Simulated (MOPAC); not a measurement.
**Run report: C$_{2}$H$_{5}$Cl$_{2}$Si$_{2}$ (charge +1), geometry relaxation (part 1 of 2)**

The run: geometry relaxation of C$_{2}$H$_{5}$Cl$_{2}$Si$_{2}$, charge +1. Method and program: PM7, closed shell, dispersion built in (MOPAC 23.2.5).

The geometry was optimised with PM7.

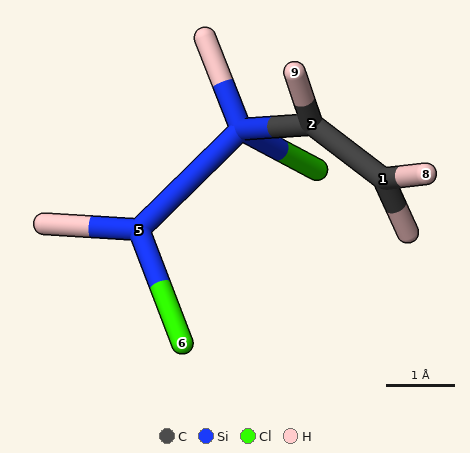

Fig. 1: The structure as given in the input (stick view, seen at a tilt; atoms are numbered from 1 in the order of the input).

### The input (c2h5cl2si2.mop)
```
PM7 CHARGE=1 GNORM=0.05 SINGLET DISP CYCLES=300 AUX(PRECISION=6) THREADS=1
C2H5Cl2Si2 optimise

C     -0.215144 +1    -1.177542 +1     1.222593 +1
C      0.673238 +1    -0.194121 +1     1.067253 +1
Si     1.077601 +1     0.552004 +1    -0.545883 +1
Cl     0.877894 +1    -0.845460 +1    -2.016827 +1
Si    -0.332621 +1     2.099941 +1    -0.948518 +1
Cl    -2.219817 +1     1.653964 +1    -0.476138 +1
H     -0.813028 +1    -1.649222 +1     0.447627 +1
H     -0.428708 +1    -1.619235 +1     2.193282 +1
H      1.220286 +1     0.197869 +1     1.942780 +1
H      2.473595 +1     1.010252 +1    -0.510141 +1
H     -0.058705 +1     3.392607 +1    -1.537898 +1
```

Launched with:
```bash
mopac c2h5cl2si2.mop
```

### The program's output
```
MOPAC v23.2.5
PM7 CALCULATION RESULTS

 *  PM7        - The PM7 Hamiltonian to be used
 *  SINGLET    - SPIN STATE DEFINED AS A SINGLET
 *
 *
 *
 *                 CHARGE ON SYSTEM = +1
 *
 *
 *
 *  THREADS=1  - MULTI-THREADING NOT USED
 *  CYCLES=    - DO A MAXIMUM OF 300 STEPS
 *  GNORM      - EXIT WHEN GRADIENT NORM DROPS BELOW 0.050
 *  AUX        - OUTPUT AUXILIARY INFORMATION
 *  DISP       - PRINT DISPERSION AND HYDROGEN BOND ENERGIES
PM7 CHARGE=1 GNORM=0.05 SINGLET DISP CYCLES=300 AUX(PRECISION=6) THREADS=1
 C2H5Cl2Si2 optimise

   ATOM   CHEMICAL          X               Y               Z
  NUMBER   SYMBOL      (ANGSTROMS)     (ANGSTROMS)     (ANGSTROMS)

     1       C         -0.21514400  *  -1.17754200  *   1.22259300  *
     2       C          0.67323800  *  -0.19412100  *   1.06725300  *
     3      Si          1.07760100  *   0.55200400  *  -0.54588300  *
     4      Cl          0.87789400  *  -0.84546000  *  -2.01682700  *
     5      Si         -0.33262100  *   2.09994100  *  -0.94851800  *
     6      Cl         -2.21981700  *   1.65396400  *  -0.47613800  *
     7       H         -0.81302800  *  -1.64922200  *   0.44762700  *
     8       H         -0.42870800  *  -1.61923500  *   2.19328200  *
     9       H          1.22028600  *   0.19786900  *   1.94278000  *
    10       H          2.47359500  *   1.01025200  *  -0.51014100  *
    11       H         -0.05870500  *   3.39260700  *  -1.53789800  *

          CARTESIAN COORDINATES

    NO.       ATOM           X           Y           Z

     1         C         -0.2151     -1.1775      1.2226
     2         C          0.6732     -0.1941      1.0673
     3        Si          1.0776      0.5520     -0.5459
     4        Cl          0.8779     -0.8455     -2.0168
     5        Si         -0.3326      2.0999     -0.9485
     6        Cl         -2.2198      1.6540     -0.4761
     7         H         -0.8130     -1.6492      0.4476
     8         H         -0.4287     -1.6192      2.1933
     9         H          1.2203      0.1979      1.9428
    10         H          2.4736      1.0103     -0.5101
    11         H         -0.0587      3.3926     -1.5379

           Empirical Formula: C2 H5 Si2 Cl2  =    11 atoms

      MOLECULAR POINT GROUP   :   C1

 SINGLET STATE CALCULATION

      RHF CALCULATION, NO. OF DOUBLY OCCUPIED LEVELS = 17

          Geometry optimization using EF

          DIAGONAL MATRIX USED AS START HESSIAN
```

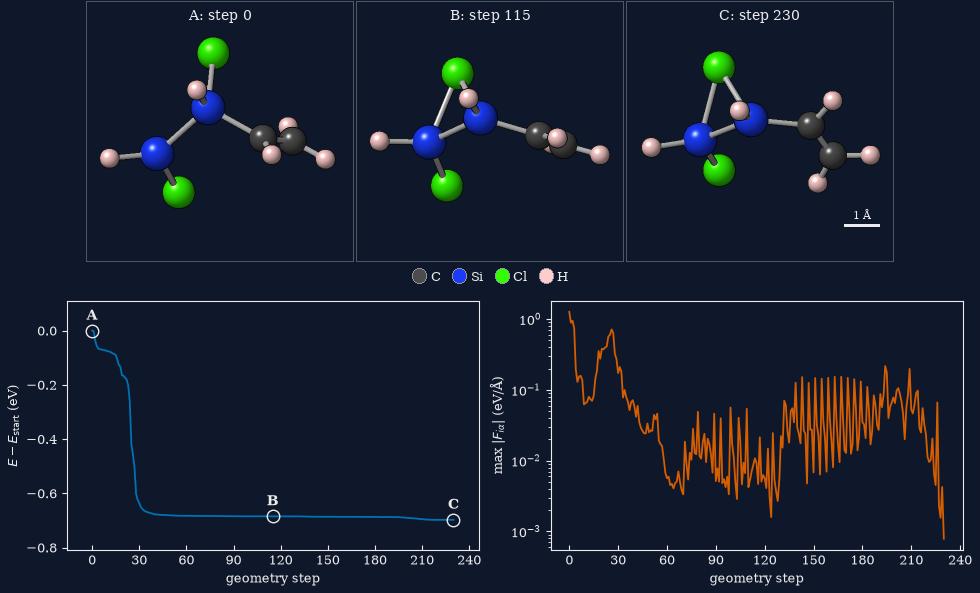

Fig. 2: Frames of the relaxation (ball-and-stick view, seen at a tilt) above the curves, on which the letters mark them (steps are counted from 0).

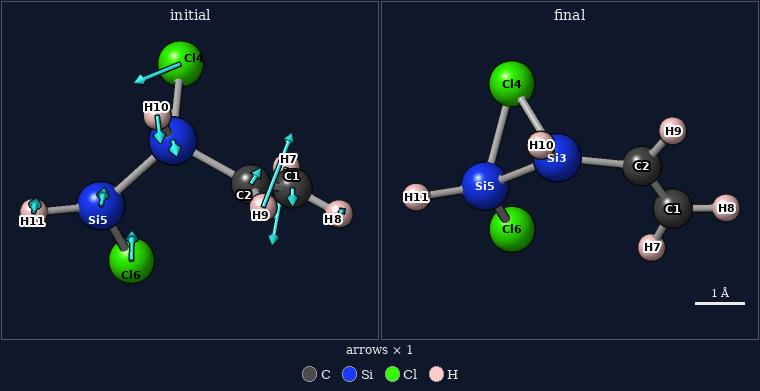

Fig. 3: Before (left) and after (right) the relaxation, at one scale (ball-and-stick view, seen at a tilt). The teal arrows give the displacements, at true length. The energy falls by 0.697 eV in 230 geometry steps. The largest force component goes from 1.3 to 0.00079 eV/Å. The largest move after the best rigid fit is that of H7, 1.74 Å. By element the largest moves are H 1.74 Å, Cl 1.11 Å, Si 0.51 Å, C 0.44 Å. Distances before and after: Cl4–Si5 3.359 → 2.164 Å, Si3–Cl4 2.039 → 2.218 Å, C2–Si3 1.823 → 1.762 Å, Si5–Cl6 1.996 → 1.968 Å. New bonds form: Cl4–Si5 (3.36 → 2.16 Å). Among the angles that change: Cl4–Si3–Si5 107.3° → 59.7°, C2–Si3–Si5 108.5° → 122.9°, Si5–Si3–H10 114.0° → 121.9°. (Atoms are counted from 1 in the order of the input.)

```
 CYCLE:     1 TIME:   0.016 TIME LEFT:  2.00D  GRAD.:    51.298 HEAT:  152.8249
 CYCLE:     2 TIME:   0.008 TIME LEFT:  2.00D  GRAD.:    57.388 HEAT:  152.8065
 CYCLE:     3 TIME:   0.000 TIME LEFT:  2.00D  GRAD.:    48.078 HEAT:  151.9844
 CYCLE:     4 TIME:   0.016 TIME LEFT:  2.00D  GRAD.:    34.351 HEAT:  151.5251
 CYCLE:     5 TIME:   0.008 TIME LEFT:  2.00D  GRAD.:    11.515 HEAT:  151.2989
 CYCLE:     6 TIME:   0.016 TIME LEFT:  2.00D  GRAD.:     6.455 HEAT:  151.2557
 CYCLE:     7 TIME:   0.000 TIME LEFT:  2.00D  GRAD.:     9.129 HEAT:  151.2345
 CYCLE:     8 TIME:   0.008 TIME LEFT:  2.00D  GRAD.:     7.299 HEAT:  151.1924
 CYCLE:     9 TIME:   0.008 TIME LEFT:  2.00D  GRAD.:     9.289 HEAT:  151.1818
 CYCLE:    10 TIME:   0.008 TIME LEFT:  2.00D  GRAD.:     3.455 HEAT:  151.1201
[... 211 lines of further cycles ...]
 CYCLE:   222 TIME:   0.008 TIME LEFT:  2.00D  GRAD.:     0.403 HEAT:  136.7462
 CYCLE:   223 TIME:   0.008 TIME LEFT:  2.00D  GRAD.:     0.449 HEAT:  136.7461
 CYCLE:   224 TIME:   0.008 TIME LEFT:  2.00D  GRAD.:     0.771 HEAT:  136.7470
 CYCLE:   225 TIME:   0.008 TIME LEFT:  2.00D  GRAD.:     0.336 HEAT:  136.7460
 CYCLE:   226 TIME:   0.008 TIME LEFT:  2.00D  GRAD.:     0.251 HEAT:  136.7459
 CYCLE:   227 TIME:   0.000 TIME LEFT:  2.00D  GRAD.:     2.530 HEAT:  136.7475
 CYCLE:   228 TIME:   0.008 TIME LEFT:  2.00D  GRAD.:     0.106 HEAT:  136.7458
 CYCLE:   229 TIME:   0.008 TIME LEFT:  2.00D  GRAD.:     0.071 HEAT:  136.7458
 CYCLE:   230 TIME:   0.008 TIME LEFT:  2.00D  GRAD.:     0.168 HEAT:  136.7459
 CYCLE:   231 TIME:   0.008 TIME LEFT:  2.00D  GRAD.:     0.041 HEAT:  136.7458

     GRADIENT =  0.04058 IS LESS THAN CUTOFF =  0.05000

 -------------------------------------------------------------------------------
 PM7 CHARGE=1 GNORM=0.05 SINGLET DISP CYCLES=300 AUX(PRECISION=6) THREADS=1
 C2H5Cl2Si2 optimise

     GEOMETRY OPTIMISED USING EIGENVECTOR FOLLOWING (EF).
     SCF FIELD WAS ACHIEVED

                              PM7 CALCULATION

          FINAL HEAT OF FORMATION =        136.74578 KCAL/MOL =     572.14435 KJ/MOL

          TOTAL ENERGY            =     -24057.95854 KCAL/MOL = ELECTRONIC ENERGY + CORE-CORE REPULSION
          ENERGY OF ATOMS         =      24195.65558 KCAL/MOL
                              SUM =        137.69703 KCAL/MOL
          DISPERSION ENERGY       =         -0.95125 KCAL/MOL
                              SUM =        136.74578 KCAL/MOL = FINAL HEAT OF FORMATION

          TOTAL ENERGY            =      -1043.25182 EV
          ELECTRONIC ENERGY       =      -3487.69087 EV
          CORE-CORE REPULSION     =       2444.43905 EV
          COSMO AREA              =        164.52 SQUARE ANGSTROMS
          COSMO VOLUME            =        171.16 CUBIC ANGSTROMS

          GRADIENT NORM           =          0.04058          =       0.01224 PER ATOM
          IONIZATION POTENTIAL    =         15.467955 EV
          HOMO LUMO ENERGIES (EV) =        -15.468 -6.726
          NO. OF FILLED LEVELS    =         17
          MOLECULAR WEIGHT        =        156.1385         POINT GROUP:  C1

          MOLECULAR DIMENSIONS (Angstroms)

            Atom       Atom       Distance
            H    11    H     8     6.33828
            H    10   Cl     6     4.83064
            H     7   Cl     4     2.92244

          SCF CALCULATIONS        =        291

          WALL-CLOCK TIME         =      1.945 SECONDS
          COMPUTATION TIME        =      1.643 SECONDS

   ATOM   CHEMICAL          X               Y               Z
  NUMBER   SYMBOL      (ANGSTROMS)     (ANGSTROMS)     (ANGSTROMS)

     1       C         -0.27622083  *  -0.83616888  *   1.74982727  *
     2       C          0.83180809  *  -0.66358778  *   1.01405162  *
     3      Si          1.19246241  *   0.60551743  *  -0.15328231  *
     4      Cl          0.65377474  *   0.01060685  *  -2.22067589  *
     5      Si         -0.31660722  *   1.66174374  *  -1.21414247  *
     6      Cl         -2.21044157  *   1.31367235  *  -0.80957642  *
     7       H         -1.15842795  *  -0.20099611  *   1.79480591  *
     8       H         -0.38629729  *  -1.68957991  *   2.43073743  *
     9       H          1.66113612  *  -1.40664297  *   1.14560327  *
    10       H          2.57698012  *   1.09347182  *  -0.08067437  *
    11       H         -0.05374907  *   2.94987217  *  -1.87492286  *

                             CARTESIAN COORDINATES

   1    C       -0.276220830    -0.836168883     1.749827269
   2    C        0.831808089    -0.663587776     1.014051622
   3   Si        1.192462415     0.605517428    -0.153282309
   4   Cl        0.653774737     0.010606855    -2.220675885
   5   Si       -0.316607217     1.661743743    -1.214142471
   6   Cl       -2.210441575     1.313672348    -0.809576424
   7    H       -1.158427953    -0.200996107     1.794805909
   8    H       -0.386297294    -1.689579913     2.430737432
   9    H        1.661136120    -1.406642970     1.145603267
  10    H        2.576980125     1.093471823    -0.080674369
  11    H       -0.053749066     2.949872172    -1.874922858

           Empirical Formula: C2 H5 Si2 Cl2  =    11 atoms

      MOLECULAR POINT GROUP   :   C1

                  EIGENVALUES
 -33.12219 -31.63263 -30.39152 -25.45119 -23.53135 -20.66991 -20.31217 -19.59404
 -19.15088 -18.53467 -18.34375 -17.36206 -17.23690 -16.37126 -16.15687 -15.72688
 -15.46796  -6.72637  -6.64952  -5.48018  -4.41809  -3.74121  -3.04121  -0.73895
   0.80001   1.07273   1.34550   1.63583   1.82884  13.45415  13.94081  14.26332
  14.42850  15.01793  16.16003  16.41029  16.82481  17.25705  18.16094  61.48491
  61.58332  61.99111  62.16507  62.24728  63.65494  63.77603  63.84659  64.30334
  64.31245

              NET ATOMIC CHARGES AND DIPOLE CONTRIBUTIONS

  ATOM NO.   TYPE          CHARGE      No. of ELECS.   s-Pop       p-Pop       d-Pop
    1          C          -0.062857        4.0629     1.11865     2.94420
    2          C          -0.390414        4.3904     1.07600     3.31442
    3         Si           0.293076        3.7069     0.89732     2.64225     0.16736
    4         Cl           0.077651        6.9223     1.98002     4.93857     0.00376
    5         Si           0.249297        3.7507     0.89625     2.67594     0.17851
    6         Cl           0.009386        6.9906     1.98055     5.00739     0.00267
    7          H           0.156275        0.8437     0.84373
    8          H           0.175547        0.8245     0.82445
    9          H           0.215668        0.7843     0.78433
   10          H           0.138491        0.8615     0.86151
   11          H           0.137880        0.8621     0.86212
 DIPOLE           X         Y         Z       TOTAL
 POINT-CHG.     2.825     1.178     1.683     3.493
 HYBRID        -0.469    -0.951    -0.277     1.096
 SUM            2.357     0.227     1.406     2.753

          ATOMIC ORBITAL ELECTRON POPULATIONS

     Atom    s        px        py        pz      x^2-y^2     xz        z^2       yz        xy
    1  C   1.11865   0.98713   1.05005   0.90702
    2  C   1.07600   1.09622   1.12003   1.09817
    3 Si   0.89732   1.12509   0.87256   0.64460   0.02691   0.02704   0.04534   0.03874   0.02932
    4 Cl   1.98002   1.79495   1.62962   1.51400   0.00042   0.00062   0.00128   0.00091   0.00054
    5 Si   0.89625   0.86254   0.90697   0.90642   0.04218   0.04401   0.01749   0.02992   0.04491
    6 Cl   1.98055   1.24906   1.88468   1.87365   0.00096   0.00055   0.00041   0.00020   0.00055
    7  H   0.84373
    8  H   0.82445
    9  H   0.78433
   10  H   0.86151
   11  H   0.86212

 *                    *
 * JOB ENDED NORMALLY *
 *                    *

 TOTAL JOB TIME:             1.95 SECONDS

 == MOPAC DONE ==
```

### Trajectory as extended XYZ (Å, eV, eV/Å), 20 of the 231 frames kept, from step=0 to step=230
```
11
Properties=species:S:1:pos:R:3:forces:R:3 step=0 energy=6.62711
C    -0.2151   -1.1775    1.2226   -0.0150   0.0359  -0.1826
C     0.6732   -0.1941    1.0673   -0.0937   0.4243  -0.1993
Si    1.0776    0.5520   -0.5459    0.3553  -1.1816   0.0064
Cl    0.8779   -0.8455   -2.0168   -0.0892   0.5201   0.3232
Si   -0.3326    2.0999   -0.9485   -1.2699  -0.2610   0.1819
Cl   -2.2198    1.6540   -0.4761    0.8424   0.2120  -0.2267
H    -0.8130   -1.6492    0.4476   -0.0532  -0.1016  -0.0172
H    -0.4287   -1.6192    2.1933    0.0070  -0.0971   0.1529
H     1.2203    0.1979    1.9428    0.1260  -0.0165   0.0653
H     2.4736    1.0103   -0.5101    0.1586   0.0984   0.0409
H    -0.0587    3.3926   -1.5379    0.0319   0.3670  -0.1446
11
Properties=species:S:1:pos:R:3:forces:R:3 step=12 energy=6.54780
C    -0.2127   -1.1790    1.2478   -0.0018   0.0050  -0.0008
C     0.6697   -0.1884    1.0800   -0.0245  -0.0426   0.0251
Si    1.1182    0.5121   -0.5168   -0.0309   0.0267  -0.0044
Cl    0.8271   -0.7691   -2.0428   -0.0230   0.0547   0.0082
Si   -0.3495    2.0678   -0.9687    0.0279   0.0801  -0.0221
Cl   -2.1967    1.6452   -0.5022   -0.0151  -0.0412  -0.0121
H    -0.8124   -1.6805    0.4879    0.0431   0.0132   0.0283
H    -0.4149   -1.6068    2.2366   -0.0011  -0.0003  -0.0272
H     1.2242    0.1990    1.9605    0.0095   0.0021   0.0199
H     2.5091    1.0052   -0.4520    0.0098  -0.0413  -0.0120
H    -0.0695    3.3802   -1.5667    0.0061  -0.0566  -0.0029
11
Properties=species:S:1:pos:R:3:forces:R:3 step=24 energy=6.36705
C    -0.1866   -1.2193    1.3398   -0.0181  -0.0598  -0.0326
C     0.6992   -0.2334    1.1759    0.0783   0.0007   0.0230
Si    1.1837    0.5426   -0.3488    0.0360   0.0926   0.0963
Cl    0.5356   -0.3949   -2.0803   -0.3203   0.5685  -0.0084
Si   -0.2600    1.8987   -1.1235    0.0494  -0.3023  -0.1844
Cl   -2.1123    1.5250   -0.6096   -0.0426  -0.0284   0.0033
H    -0.7656   -1.7384    0.5771    0.0322   0.0347   0.0130
H    -0.4064   -1.6262    2.3314   -0.0395  -0.0458   0.0321
H     1.2367    0.1679    2.0650    0.0089  -0.0303   0.1287
H     2.6230    0.8175   -0.3787    0.1306   0.0129   0.0418
H    -0.0326    3.1957   -1.7870    0.0850  -0.2427  -0.1129
11
Properties=species:S:1:pos:R:3:forces:R:3 step=36 energy=5.95659
C    -0.1794   -1.2440    1.3438    0.0109   0.0081   0.0215
C     0.7322   -0.2719    1.2296   -0.0087   0.0486   0.0236
Si    1.2419    0.5962   -0.2236    0.0259   0.0083   0.0170
Cl    0.4368   -0.1802   -2.1108   -0.0285  -0.0629  -0.0001
Si   -0.2648    1.6928   -1.2488    0.0542   0.0325  -0.0268
Cl   -2.1099    1.5587   -0.5854    0.0069   0.0303  -0.0218
H    -0.7506   -1.7252    0.5532    0.0088   0.0046   0.0083
H    -0.4350   -1.6721    2.3196   -0.0087  -0.0574   0.0041
H     1.2542    0.0836    2.1571   -0.0074  -0.0681   0.0094
H     2.6897    0.8325   -0.2809   -0.0137   0.0395  -0.0184
H     0.0474    2.8469   -2.1030   -0.0396   0.0166  -0.0167
```
